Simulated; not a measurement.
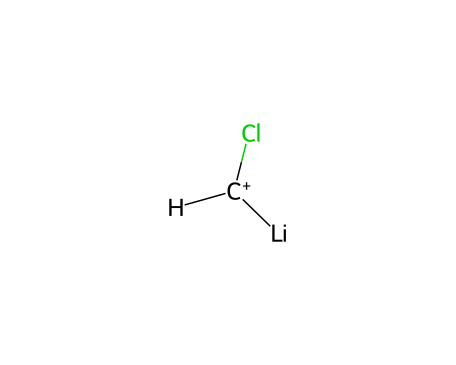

The drawing above gives the connectivity. Charge +1, singlet. The computed structure is the end point of a PBE0-D4/def2-TZVP optimisation. No frequency run is at hand to confirm it as a minimum.

Describe the 3D structure.

Formula CHClLi(+). Its SMILES string is `[Li][CH+]Cl`. Among its groups: C–Cl bond. This geometry has Cs symmetry. All atoms lie on one plane. Coordination: 1 C trigonal planar.

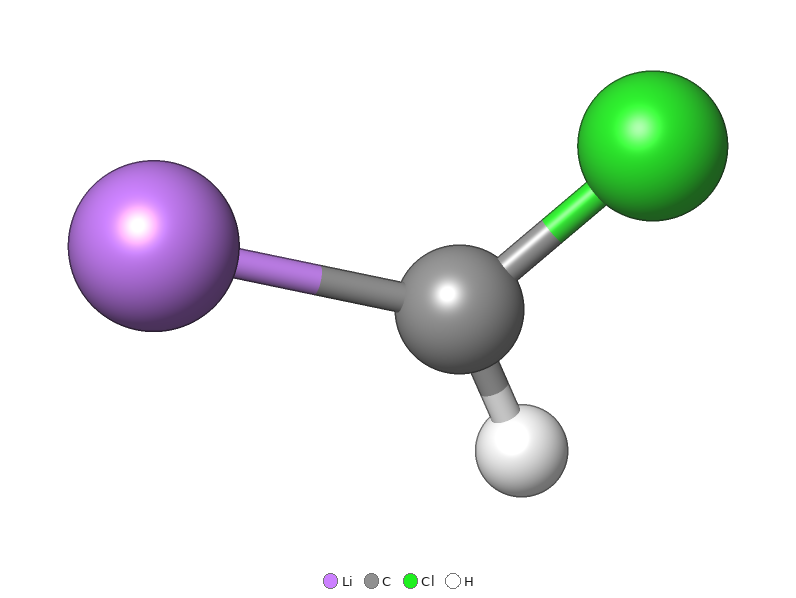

The PBE0-D4/def2-TZVP relaxation behind this (4 atoms in its input) took 6.5 s of wall time on 2 threads of Arm Neoverse V2. The host was shared, and the program was a development build.
